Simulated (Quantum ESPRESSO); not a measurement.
# SrLi (Pm-3m): what goes wrong in a phonon run

Wanted: the program's answer to mistakes in the inputs for SrLi (Pm-3m).

Calculated with Quantum ESPRESSO 7.5; DFT LDA, scalar-relativistic, plane waves, PseudoDojo norm-conserving pseudopotentials.

The structure was built from a prototype and need not be the compound's stable phase.

## Step 1: The starting structure

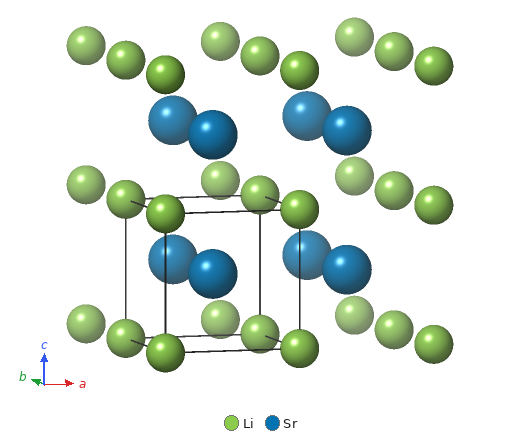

Start, viewed slightly off an axis; lithium green, strontium blue. 2×2×2 cells are drawn. Some periodic images of atoms are drawn too.

## Step 2: Ground state

The response is built on this ground state, so it is converged far tighter than an energy would need. Occupations are smeared.

File scf.in:

```
 &control
    calculation='scf',
    prefix='x',
    outdir='./tmp',
    pseudo_dir='./pseudo',
    tprnfor=.true.,
    tstress=.true.,
 /
 &system
    ibrav=1,
    celldm(1)=7.75873966,
    nat=2,
    ntyp=2,
    ecutwfc=66.0,
    occupations='smearing',
    smearing='mp',
    degauss=0.02,
 /
 &electrons
    conv_thr=1.0d-12,
    mixing_beta=0.7,
    electron_maxstep=100,
 /
ATOMIC_SPECIES
 Li      6.9400  Li.upf
 Sr     87.6200  Sr.upf
ATOMIC_POSITIONS crystal
 Li     0.000000000   0.000000000   0.000000000
 Sr     0.500000000   0.500000000   0.500000000
K_POINTS automatic
 8 8 8 0 0 0
```

Run with:

```bash
> OMP_NUM_THREADS=1 mpirun -n 4 pw.x -nk 4 -in scf.in > scf.out
```

Output:

```text
[banners, grids, parts of the stress and lines that vanish by symmetry left out]
Program PWSCF v.7.5
     bravais-lattice index     =            1
     lattice parameter (alat)  =       7.7587  a.u.
[...]
kinetic-energy cutoff     =      66.0000  Ry
     charge density cutoff     =     264.0000  Ry
     scf convergence threshold =      1.0E-12
[...]
Exchange-correlation= SLA  PW   NOGX NOGC
                           (   1   4   0   0   0   0   0)
[...]
48 Sym. Ops., with inversion, found
[...]
number of k points=    35  Methfessel-Paxton smearing, width (Ry)=  0.0200
[...]
End of self-consistent calculation
[...]
the Fermi energy is     4.2000 ev
!    total energy              =     -82.76649595 Ry
[...]
convergence has been achieved in   8 iterations
[...]
atom    1 type  1   force =     0.00000000    0.00000000    0.00000000
     atom    2 type  2   force =     0.00000000    0.00000000    0.00000000
     Total force =     0.000000     Total SCF correction =     0.000000
[...]
total   stress  (Ry/bohr**3)                   (kbar)     P=       -0.43
[...]
XML data file, charge density, pseudopotentials, collected wavefunctions

   JOB DONE.
```

It took 6.4 s on 4 MPI ranks of Arm Neoverse V2, shared host; 25 s of CPU time.

Read from the output:

- volume per atom: 34.61 Å³
- pressure: -0.04300 GPa
- gap on the k-mesh: 0 eV

The cell stands at -0.043 GPa, close enough for phonons.

## Step 3: Phonons on a q mesh

Linear response treats each wavevector in the unit cell, with no supercell; the 2×2×2 mesh fixes the range of the force constants to be had.

File ph.in:

```
phonons
 &inputph
    prefix='x',
    outdir='./tmp',
    fildyn='x.dyn',
    tr2_ph=1.0d-18,
    alpha_mix(1)=0.4,
    nmix_ph=8,
    ldisp=.true.,
    nq1=2,
    nq2=2,
    nq3=2,
 /
```

Run with:

```bash
> OMP_NUM_THREADS=1 mpirun -n 4 ph.x -nk 4 -in ph.in > ph.out
```

Output:

```text
[banners, grids, parts of the stress and lines that vanish by symmetry left out]
[banner, memory and clock lines left out]
Program PHONON v.7.5

     ./tmp/x.save/

     IMPORTANT: XC functional enforced from input :
     Exchange-correlation= PW
                           (   1   4   0   0   0   0   0)
     Any further DFT definition will be discarded
     Please, verify this is what you really want

     G-vector sticks info

     Reading collected, re-writing distributed wavefunctions in ./tmp/

     Dynamical matrices for ( 2, 2, 2)  uniform grid of q-points
     (   4 q-points):
       N         xq(1)         xq(2)         xq(3)
       1   0.000000000   0.000000000   0.000000000
       2   0.000000000   0.000000000  -0.500000000
       3   0.000000000  -0.500000000  -0.500000000
       4  -0.500000000  -0.500000000  -0.500000000

     Number and degeneracy of irreps per q-point
       N         xq(1)         xq(2)         xq(3)   N irreps
       1   0.000000000   0.000000000   0.000000000       2
        3   3
       2   0.000000000   0.000000000  -0.500000000       4
        1   2   1   2
       3   0.000000000  -0.500000000  -0.500000000       4
        1   1   2   2
       4  -0.500000000  -0.500000000  -0.500000000       2
        3   3

     Calculation of q =    0.0000000   0.0000000   0.0000000

     phonons

     bravais-lattice index     =            1
     lattice parameter (alat)  =       7.7587  a.u.
     unit-cell volume          =     467.0609 (a.u.)^3
     number of atoms/cell      =            2
     number of atomic types    =            2
     kinetic-energy cut-off    =      66.0000  Ry
     charge density cut-off    =     264.0000  Ry
     convergence threshold     =      1.0E-18
     beta                      =       0.4000
     number of iterations used =            8
     Exchange-correlation= PW
                           (   1   4   0   0   0   0   0)

     celldm(1)=    7.75874  celldm(2)=    0.00000  celldm(3)=    0.00000
     celldm(4)=    0.00000  celldm(5)=    0.00000  celldm(6)=    0.00000

     crystal axes: (cart. coord. in units of alat)
               a(1) = (  1.0000  0.0000  0.0000 )
               a(2) = (  0.0000  1.0000  0.0000 )
               a(3) = (  0.0000  0.0000  1.0000 )

     reciprocal axes: (cart. coord. in units 2 pi/alat)
               b(1) = (  1.0000  0.0000  0.0000 )
               b(2) = (  0.0000  1.0000  0.0000 )
               b(3) = (  0.0000  0.0000  1.0000 )

     Atoms inside the unit cell:

     Cartesian axes

     site n.  atom      mass           positions (alat units)
        1  Li      6.9400   tau(    1) = (    0.00000    0.00000    0.00000  )
        2  Sr     87.6200   tau(    2) = (    0.50000    0.50000    0.50000  )

     Computing dynamical matrix for
                    q = (   0.0000000   0.0000000   0.0000000 )

     49 Sym.Ops. (with q -> -q+G )

     G cutoff =  402.5562  (  33833 G-vectors)     FFT grid: ( 45, 45, 45)

     number of k points=    35  Methfessel-Paxton smearing, width (Ry)=  0.0200

     PseudoPot. # 1 for Li read from file:
     ./pseudo/Li.upf
     Pseudo is Norm-conserving, Zval =  3.0
     Using radial grid of 1944 points,  4 beta functions with:
                l(1) =   0
                l(2) =   0
                l(3) =   1
                l(4) =   1

     PseudoPot. # 2 for Sr read from file:
     ./pseudo/Sr.upf
     Pseudo is Norm-conserving + core correction, Zval = 10.0
     Using radial grid of 1812 points,  6 beta functions with:
                l(1) =   0
                l(2) =   0
                l(3) =   1
                l(4) =   1
                l(5) =   2
                l(6) =   2

     Mode symmetry, O_h (m-3m)  point group:

     Atomic displacements:
     There are    2 irreducible representations

     Representation     1      3 modes -  To be done

     Representation     2      3 modes -  To be done

     Alpha used in Ewald sum =   2.7000

     Representation #   1 modes #   1   2   3

     Self-consistent Calculation
      iter #   1   av.it.:   5.4
      thresh= 1.000E-02 alpha_mix =  0.400 |ddv_scf|^2 =  4.246E-07
      iter #   2   av.it.:  10.0
      thresh= 6.516E-05 alpha_mix =  0.400 |ddv_scf|^2 =  1.813E-08
      iter #   3   av.it.:  10.4
      thresh= 1.346E-05 alpha_mix =  0.400 |ddv_scf|^2 =  6.604E-10
      iter #   4   av.it.:  11.4
      thresh= 2.570E-06 alpha_mix =  0.400 |ddv_scf|^2 =  1.207E-12
      iter #   5   av.it.:  11.1
      thresh= 1.099E-07 alpha_mix =  0.400 |ddv_scf|^2 =  2.141E-13
      iter #   6   av.it.:  11.4
      thresh= 4.627E-08 alpha_mix =  0.400 |ddv_scf|^2 =  7.962E-15
      iter #   7   av.it.:  11.6
      thresh= 8.923E-09 alpha_mix =  0.400 |ddv_scf|^2 =  2.448E-17
      iter #   8   av.it.:  11.0
      thresh= 4.948E-10 alpha_mix =  0.400 |ddv_scf|^2 =  4.696E-18
      iter #   9   av.it.:  11.3
      thresh= 2.167E-10 alpha_mix =  0.400 |ddv_scf|^2 =  1.594E-20

     End of self-consistent calculation

     Convergence has been achieved

     Representation #   2 modes #   4   5   6

     Self-consistent Calculation
      iter #   1   av.it.:   3.4
      thresh= 1.000E-02 alpha_mix =  0.400 |ddv_scf|^2 =  5.268E-08
      iter #   2   av.it.:   9.6
      thresh= 2.295E-05 alpha_mix =  0.400 |ddv_scf|^2 =  8.652E-09
      iter #   3   av.it.:  10.1
      thresh= 9.302E-06 alpha_mix =  0.400 |ddv_scf|^2 =  5.044E-10
      iter #   4   av.it.:  10.7
      thresh= 2.246E-06 alpha_mix =  0.400 |ddv_scf|^2 =  1.385E-11
      iter #   5   av.it.:  11.5
      thresh= 3.721E-07 alpha_mix =  0.400 |ddv_scf|^2 =  1.052E-13
[...]
End of self-consistent calculation

     Convergence has been achieved

     Number of q in the star =    1
     List of q in the star:
          1   0.000000000   0.000000000   0.000000000

     Diagonalizing the dynamical matrix

     q = (    0.000000000   0.000000000   0.000000000 )

 **************************************************************************
     freq (    1) =       0.055858 [THz] =       1.863217 [cm-1]
     freq (    2) =       0.055858 [THz] =       1.863217 [cm-1]
     freq (    3) =       0.055858 [THz] =       1.863217 [cm-1]
     freq (    4) =       7.198831 [THz] =     240.127170 [cm-1]
     freq (    5) =       7.198831 [THz] =     240.127170 [cm-1]
     freq (    6) =       7.198831 [THz] =     240.127170 [cm-1]
 **************************************************************************

     Mode symmetry, O_h (m-3m)  point group:

     freq (   1-   3) =          1.9  [cm-1]   --> T_1u G_15  G_4- I
     freq (   4-   6) =        240.1  [cm-1]   --> T_1u G_15  G_4- I

     Calculation of q =    0.0000000   0.0000000  -0.5000000
     [... set-up and bands at k+q left out ...]

     Mode symmetry, D_4h(4/mmm) point group:

     Atomic displacements:
     There are    4 irreducible representations

     Representation     1      1 modes -  To be done

     Representation     2      2 modes -  To be done

     Representation     3      1 modes -  To be done

     Representation     4      2 modes -  To be done

     Message from routine init_vloc:
     Interpolation table for Vloc re-allocated

     Alpha used in Ewald sum =   2.7000

     Representation #   1 mode #   1

     Self-consistent Calculation

[...]
End of self-consistent calculation

     Convergence has been achieved

     Representation #   2 modes #   2   3

     Self-consistent Calculation

[...]
End of self-consistent calculation

     Convergence has been achieved

     Representation #   3 mode #   4

     Self-consistent Calculation

[...]
End of self-consistent calculation

     Convergence has been achieved

     Representation #   4 modes #   5   6

     Self-consistent Calculation

[...]
End of self-consistent calculation

     Convergence has been achieved

     Number of q in the star =    3
     List of q in the star:
          1   0.000000000   0.000000000  -0.500000000
          2   0.000000000  -0.500000000   0.000000000
          3  -0.500000000   0.000000000   0.000000000

     Diagonalizing the dynamical matrix

     q = (    0.000000000   0.000000000  -0.500000000 )

 **************************************************************************
     freq (    1) =       1.745178 [THz] =      58.212877 [cm-1]
     freq (    2) =       1.745178 [THz] =      58.212877 [cm-1]
     freq (    3) =       2.533139 [THz] =      84.496426 [cm-1]
     freq (    4) =       5.562858 [THz] =     185.556985 [cm-1]
     freq (    5) =       6.954394 [THz] =     231.973624 [cm-1]
     freq (    6) =       6.954394 [THz] =     231.973624 [cm-1]
 **************************************************************************

     Mode symmetry, D_4h(4/mmm) point group:

     freq (   1-   2) =         58.2  [cm-1]   --> E_g  X_5  M_5
     freq (   3-   3) =         84.5  [cm-1]   --> A_1g X_1  M_1
     freq (   4-   4) =        185.6  [cm-1]   --> A_2u X_4' M_4'
     freq (   5-   6) =        232.0  [cm-1]   --> E_u  X_5' M_5'

     Calculation of q =    0.0000000  -0.5000000  -0.5000000
     [... set-up and bands at k+q left out ...]

     Mode symmetry, D_4h(4/mmm) point group:

     Atomic displacements:
     There are    4 irreducible representations

     Representation     1      1 modes -  To be done

     Representation     2      1 modes -  To be done

     Representation     3      2 modes -  To be done

     Representation     4      2 modes -  To be done

     Alpha used in Ewald sum =   2.7000

     Representation #   1 mode #   1

     Self-consistent Calculation

[...]
End of self-consistent calculation

     Convergence has been achieved

     Representation #   2 mode #   2

     Self-consistent Calculation

[...]
End of self-consistent calculation

     Convergence has been achieved

     Representation #   3 modes #   3   4

     Self-consistent Calculation

[...]
End of self-consistent calculation

     Convergence has been achieved

     Representation #   4 modes #   5   6

     Self-consistent Calculation

[...]
End of self-consistent calculation

     Convergence has been achieved

     Number of q in the star =    3
     List of q in the star:
          1   0.000000000  -0.500000000  -0.500000000
          2  -0.500000000  -0.500000000   0.000000000
          3  -0.500000000   0.000000000  -0.500000000

     Diagonalizing the dynamical matrix

     q = (    0.000000000  -0.500000000  -0.500000000 )

 **************************************************************************
     freq (    1) =       1.605562 [THz] =      53.555782 [cm-1]
     freq (    2) =       1.887537 [THz] =      62.961457 [cm-1]
     freq (    3) =       1.887537 [THz] =      62.961457 [cm-1]
     freq (    4) =       5.898894 [THz] =     196.765911 [cm-1]
     freq (    5) =       5.898894 [THz] =     196.765911 [cm-1]
     freq (    6) =       7.464105 [THz] =     248.975755 [cm-1]
 **************************************************************************

     Mode symmetry, D_4h(4/mmm) point group:

     freq (   1-   1) =         53.6  [cm-1]   --> B_1u X_2' M_2'
     freq (   2-   3) =         63.0  [cm-1]   --> E_u  X_5' M_5'
     freq (   4-   5) =        196.8  [cm-1]   --> E_u  X_5' M_5'
     freq (   6-   6) =        249.0  [cm-1]   --> A_2u X_4' M_4'

     Calculation of q =   -0.5000000  -0.5000000  -0.5000000
     [... set-up and bands at k+q left out ...]

     Mode symmetry, O_h (m-3m)  point group:

     Atomic displacements:
     There are    2 irreducible representations

     Representation     1      3 modes -  To be done

     Representation     2      3 modes -  To be done

     Alpha used in Ewald sum =   2.7000

     Representation #   1 modes #   1   2   3

     Self-consistent Calculation

[...]
End of self-consistent calculation

     Convergence has been achieved

     Representation #   2 modes #   4   5   6

     Self-consistent Calculation

[...]
iter #   3   av.it.:   9.6
      thresh= 7.384E-06 alpha_mix =  0.400 |ddv_scf|^2 =  1.404E-09

      iter #   4   av.it.:  10.5
      thresh= 3.747E-06 alpha_mix =  0.400 |ddv_scf|^2 =  2.382E-12

      iter #   5   av.it.:  11.2
      thresh= 1.543E-07 alpha_mix =  0.400 |ddv_scf|^2 =  6.900E-14

      iter #   6   av.it.:  10.9
      thresh= 2.627E-08 alpha_mix =  0.400 |ddv_scf|^2 =  9.850E-15

      iter #   7   av.it.:  11.2
      thresh= 9.925E-09 alpha_mix =  0.400 |ddv_scf|^2 =  1.225E-17

      iter #   8   av.it.:  10.6
      thresh= 3.501E-10 alpha_mix =  0.400 |ddv_scf|^2 =  2.149E-18

      iter #   9   av.it.:  10.8
      thresh= 1.466E-10 alpha_mix =  0.400 |ddv_scf|^2 =  3.579E-21

     End of self-consistent calculation

     Convergence has been achieved

     Number of q in the star =    1
     List of q in the star:
          1  -0.500000000  -0.500000000  -0.500000000

     Diagonalizing the dynamical matrix

     q = (   -0.500000000  -0.500000000  -0.500000000 )

 **************************************************************************
     freq (    1) =       3.163323 [THz] =     105.517084 [cm-1]
     freq (    2) =       3.163323 [THz] =     105.517084 [cm-1]
     freq (    3) =       3.163323 [THz] =     105.517084 [cm-1]
     freq (    4) =       5.587768 [THz] =     186.387869 [cm-1]
     freq (    5) =       5.587768 [THz] =     186.387869 [cm-1]
     freq (    6) =       5.587768 [THz] =     186.387869 [cm-1]
 **************************************************************************

     Mode symmetry, O_h (m-3m)  point group:

     freq (   1-   3) =        105.5  [cm-1]   --> T_2g G_25' G_5+
     freq (   4-   6) =        186.4  [cm-1]   --> T_1u G_15  G_4-


[key lines of the parts left out:]
the Fermi energy is     4.2000 ev
```

Run time: 8.7 min. Hardware: 4 MPI ranks.

Numbers from this step:

| Item | Value |
| --- | --- |
| largest acoustic frequency at the zone centre before the sum rule | 1.86 cm⁻¹ |
| highest optical zone-centre mode (no LO-TO term) | 240.1 cm⁻¹ |
| lowest optical zone-centre mode | 240.1 cm⁻¹ |
| lowest mode on the q mesh (acoustic ones at the zone centre apart) | 53.56 cm⁻¹ |

Frequencies (cm⁻¹) at each irreducible wavevector; negative means imaginary. Frequencies by wavevector:

```tsv
q (fractions)	star	mode 1	mode 2	mode 3	mode 4	mode 5	mode 6
0 0 0	1	1.86	1.86	1.86	240.1	240.1	240.1
0 0 -0.5	3	58.21	58.21	84.5	185.6	232	232
0 -0.5 -0.5	3	53.56	62.96	62.96	196.8	196.8	249
-0.5 -0.5 -0.5	1	105.5	105.5	105.5	186.4	186.4	186.4
```

The acoustic modes at Γ come out as far as 1.9 cm⁻¹ from zero, where they should vanish, a small numerical error.

## Step 4: Linear response at Γ: a misspelt key

A fault is put into the input on purpose.

It starts from a fresh copy of the ground state of step 2.

File ph.in:

```
phonons
 &inputph
    prefix='x',
    outdir='./tmp',
    fildyn='b.dyn',
    tr2_ph=1.0d-18,
    alpha_mix(1)=0.4,
    nmix_ph=8,
    tr2ph=1.0d-14,
 /
0.000000000000 0.000000000000 0.000000000000
```

Output:

```text
[banner, memory and clock lines left out]
Program PHONON v.7.5

 %%%%%%%%%%%%%%%%%%%%%%%%%%%%%%%%%%%%%%%%%%%%%%%%%%%%%%%%%%%%%%%%%%%%%%%%%%%%%%
     Error in routine  read_namelists (1):
      bad line in namelist &inputph: "    tr2ph=1.0d-14," (error could be in the previous line)
 %%%%%%%%%%%%%%%%%%%%%%%%%%%%%%%%%%%%%%%%%%%%%%%%%%%%%%%%%%%%%%%%%%%%%%%%%%%%%%

     stopping ...
```

Run time: 0.48 s. Hardware: 4 MPI ranks.

The program refused the input: “Error in routine read_namelists (1): bad line in namelist &inputph: " tr2ph=1.0d-14," (error could be in the previous line)”.

The fault: a misspelt key.

The parser knows a fixed set of names; the spelling has to be mended.

## Step 5: Results

| Item | Value |
| --- | --- |
| A misspelt key (ph.x) | refused: Error in routine read_namelists (1): bad line in namelist &inputph: " tr2ph=1.0d-14," (error could be in the previous line) |

An error message ends the chain for a misspelt key.

[Host names and launcher messages were left out of these logs when they were recorded.]

[Logs are printed without paths, hosts, clocks, repeated set-up lines and the standing remarks that a program may print on its own settings, such as how far it seeks lower states.]

[Hosts, paths, dates, database ids (printed as entryN), source tags and the programs' standing remarks are cut or masked in the printed files.]
